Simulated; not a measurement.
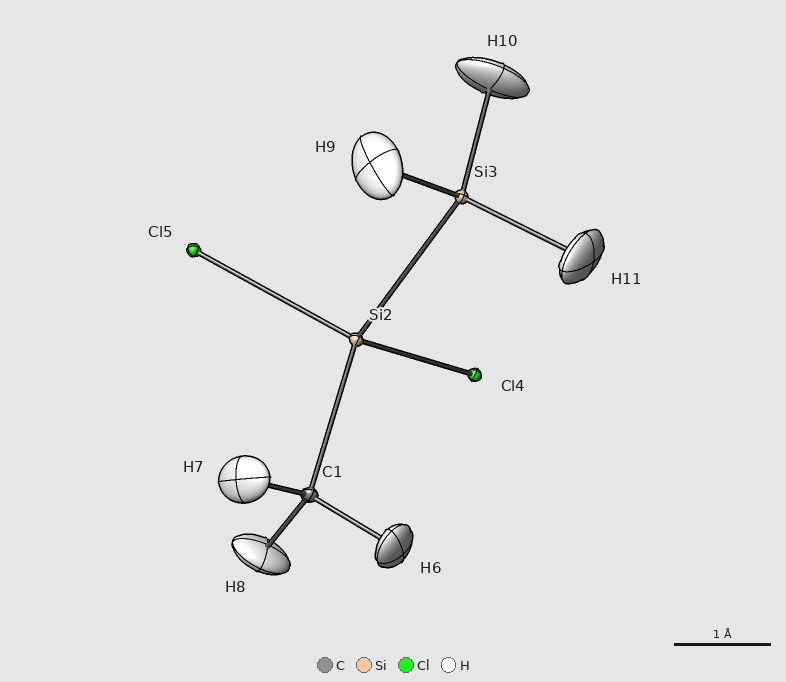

Displacement ellipsoids at the 50 % level, from the internal vibrations of the free molecule (harmonic, no overall translation or rotation; no half-axis is drawn under 0.075 Å). Vibrations computed with RKS PBE0-D4/def2-TZVP. Temperature: 0 K (zero-point motion alone).

Which atom moves most?

Answer. H10, with U_eq = 0.0380 Å².

Does H10 move more along its bond or across it?

Answer. Across it: the root-mean-square amplitude is 0.090 Å along the bond and up to 0.267 Å across, since bending and torsion are softer than stretching.

List U_eq and the three principal root-mean-square amplitudes for each kind of atom.

```tsv
atom	U_eq (Å²)	rms amplitudes (Å)
C1	0.0034	0.049, 0.059, 0.067
Si2	0.0013	0.033, 0.036, 0.038
Si3	0.0015	0.031, 0.042, 0.043
Cl4, Cl5	0.0013	0.027, 0.035, 0.042
H6, H7	0.0270	0.089, 0.159, 0.219
H8	0.0270	0.094, 0.159, 0.217
H9, H11	0.0368	0.094, 0.183, 0.261
H10	0.0380	0.090, 0.185, 0.267
```

Cost: the PBE0-D4/def2-TZVP vibrational analysis behind this (11 atoms in its input) needed 3.2 min of wall time on 4 threads (processor not recorded). The program was a development build.
